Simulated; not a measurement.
# 1T-ZnBr₂ 5 layers from above and from the side

1T-ZnBr₂ 5 layers; a = 3.744 Å in the plane. The picture shows the structure after relaxing cell and atoms with PBE with D3(BJ) dispersion.

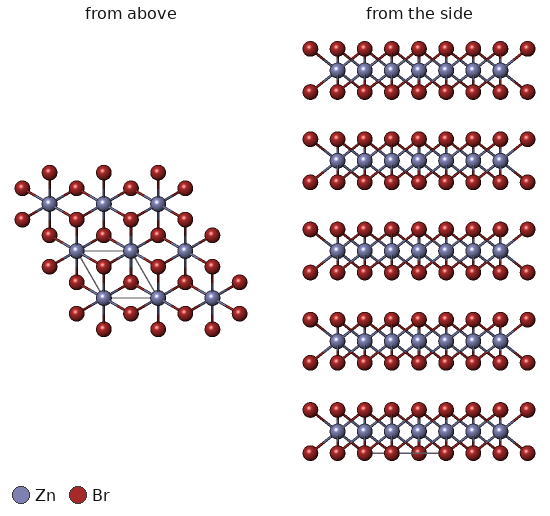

Five layers lie on one another. The gap between them, from the highest nuclei of one to the lowest of the next, measures 3.25 Å, and no bonds cross it. The closest atoms on its two sides are 3.90 Å apart. Around each Zn lie six Br, at the corners of an octahedron, 2.62–2.63 Å away. Seen from above, the upper and lower neighbours of Zn show at different places, turned by about 60°, which tells the octahedron from a prism.

Measured cost: 11 min on 4 threads of Arm Neoverse N1, shared host (cell relaxation, PBE-D3(BJ), ZnBr2, 15 atoms, k-mesh 12×12×1, cutoff 420 eV).
